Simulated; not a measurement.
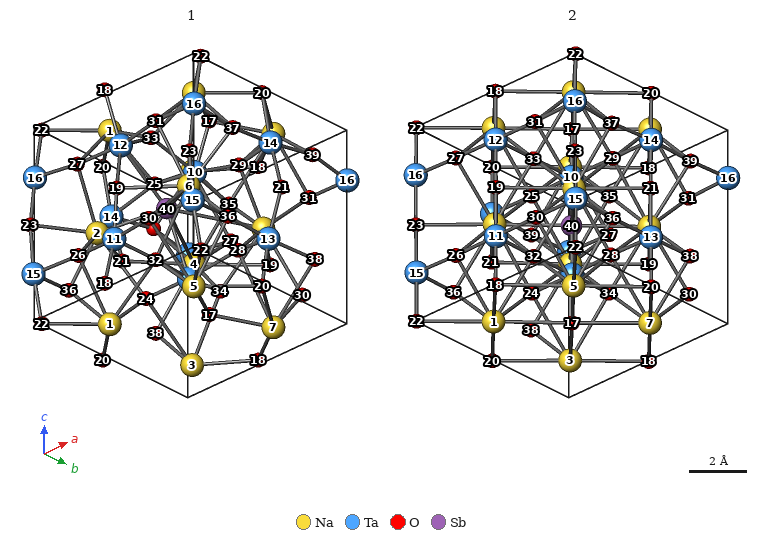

Two geometries of a defect cell of composition Na$_{8}$Ta$_{8}$O$_{23}$Sb (cell charge −1), drawn at one scale. One is the start of a relaxation, the other its converged end. The picture is a ball-and-stick view of the cell of the calculation (origin shifted), seen from a free direction.

These are results of an electronic-structure code, DFT, PBEsol, PAW, plane waves, not measurements. Settings: plane-wave cutoff 420 eV; k-point mesh 1 × 1 × 1; mesh shifted by (0.25, 0.25, 0.25); no spin polarisation; atoms relaxed in a fixed cell; force threshold 0.03 eV/Å; at most 80 steps.

### Which one is relaxed?

Structure 1 is the relaxed one. The Sb atom moves most: 1.18 Å roughly along [0 −3 1]. By element the largest moves are Sb 1.18 Å, O 0.89 Å, Na 0.68 Å, Ta 0.49 Å. The cell stays as it was. Some distances before and after: Sb–Ta 4.363 → 2.891 Å, Na–O 2.740 → 3.909 Å, Na–O 2.820 → 3.896 Å, Na–Sb 2.842 → 3.789 Å. New bonds form: Sb–Ta (4.36 → 2.89 Å). Bonds break: Na–O (2.73 → 3.60 Å), Na–O (2.74 → 3.91 Å). Among the angles between lasting bonds that change: Ta–Sb–Ta 177.2° → 117.9°, Ta–O–Ta 177.4° → 127.3°, O–Ta–Sb 176.7° → 132.1°. The energy falls by 12.866 eV per cell of the calculation in 26 geometry steps. The largest force component goes from 27 to 0.027 eV/Å. Cost: 100 s on 7 threads of Arm Neoverse-V2, peak memory 1.1 GiB.

Limits of the set-up: the periodic images lie only 7.9 Å apart, so the values are limited by the cell's size; the cell is charged, on a uniform background, and energies carry no finite-size correction.
